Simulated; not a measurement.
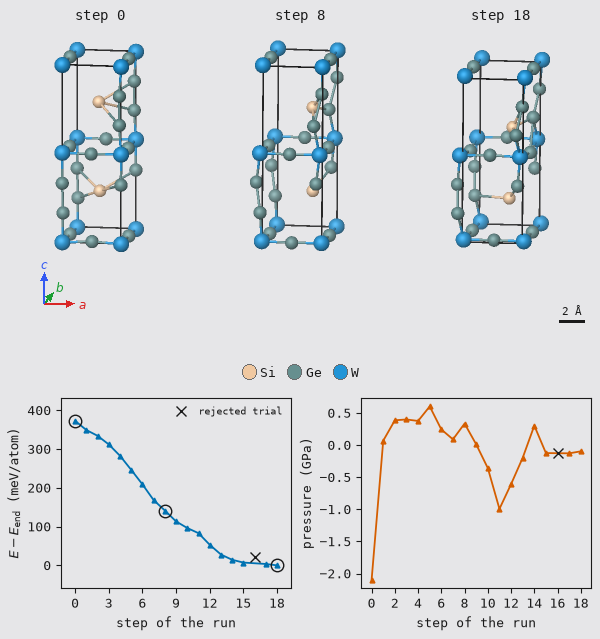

Frames of a relaxation of solid SiGe₄W (a generated structure, set up in P1) (coarse preliminary run), marked on the history of the run. Style: ball-and-stick. Shown: the cell of the calculation, reduced to other axes, slightly off an axis. Lengths and directions refer to the drawn axes.

Computed with an electronic-structure code, DFT PBE, scalar-relativistic, plane waves, PAW.

The input:
```yaml
crystal:
  lattice:
    - [4.894406889, 0.0756311434, -0.0001215304]
    - [0.0756311434, 4.814590266, -0.058369713]
    - [-0.0003676168, -0.1765622688, 14.6889981326]
  atoms:
    - { symbol: Si, position: [0.4871829998, 0.5025282308, 0.2468888687] }
    - { symbol: Si, position: [0.5008745979, 0.5161268492, 0.7494039678] }
    - { symbol: Ge, position: [0.5049268504, 1.0068869182, -0.0006515205] }
    - { symbol: Ge, position: [0.5042224703, 0.9955528248, 0.5044965145] }
    - { symbol: Ge, position: [1.008402126, 0.5068400137, -0.0062259615] }
    - { symbol: Ge, position: [0.9995796587, 0.494923885, 0.4991915073] }
    - { symbol: Ge, position: [0.0048662481, -0.0261332688, 0.1691423415] }
    - { symbol: Ge, position: [0.0010842068, 0.0015604302, 0.6695987261] }
    - { symbol: Ge, position: [0.9926110889, -0.0243063187, 0.3320827282] }
    - { symbol: Ge, position: [0.9957608299, 0.0176574243, 0.8359881702] }
    - { symbol: W, position: [0.9949691702, 0.0059984917, 0.0020812385] }
    - { symbol: W, position: [1.005519753, 0.0023645195, 0.4980034193] }
basis:
  ecutwfc: 420
kpoints:
  mp_grid: { grid: [4, 4, 2] }
hamiltonian:
  xc: pbe
scf:
  occupations: { method: gaussian, width: 0.2 }
  lower_state_search: "off"
output:
  forces: true
  stress: true
  eigenvalues: true
relax:
  adjacent_minimum: "off"
  f_tol: 0.025
  max_steps: 60
  cell: { stress_tol: 0.25 }
```

Run as
```bash
dft run input.yaml --threads 1 --pin off --max-ram 2560MiB --backend cpu --events-out ev --progress --plain --runs-dir out
```

What happens along the run?

Answer. The run was cut off at its time limit before the relaxation converged, so the last structure is only a point on the way. After 17 accepted moves (18 points after the start) the energy has fallen by 373 meV per atom. Largest force component: 1.2 eV/Å at the start, 0.14 eV/Å at the end. Pressure: −2.10 GPa at the start and −0.10 GPa at the end. The line search rejected the trial step at point 16 of the run, counted from 0. The atom that moves furthest relative to the cell is Si1 (1.77 Å along [3 −2 −1]). Largest moves by element: Si 1.77 Å, Ge 1.24 Å, W 0.52 Å. Cell: a 4.816 → 4.891 Å (+1.6 %), b 4.895 → 4.913 Å (+0.4 %), c 14.690 → 13.376 Å (−8.9 %), α 90.0° → 83.9°, β 88.6° → 89.1°, γ 88.2° → 83.8°. Volume −8.2 %. Among the contacts that change: Si1–W12 4.918 → 2.599 Å, Si2–Ge8 3.605 → 4.969 Å, Si2–Ge10 3.679 → 2.430 Å, Si2–Ge8 (another image) 3.549 → 2.405 Å. New near contacts form: Si1–W12 (4.92 → 2.60 Å). Bond angles that change, for instance: Ge7–Ge9–W12 175.9° → 104.0°, Ge8–Ge10–W11 176.8° → 120.5°, Ge10–Ge8–W12 178.1° → 132.9°. The space group stays P1 (No. 1). From step 0 to 8: Si1 moves most (1.13 Å), volume −1.9 %, energy −231 meV per atom. From step 8 to 18: Si1 moves most (1.06 Å), volume −6.4 %, energy −142 meV per atom.

Run time: the PBE cell relaxation behind this (12 atoms in its input) was stopped at its time limit after 9.7 min of wall time on one thread of Intel Xeon Gold 6455B (Sapphire Rapids), with a peak memory of 0.83 GiB. The host was shared, and the program was a development build.
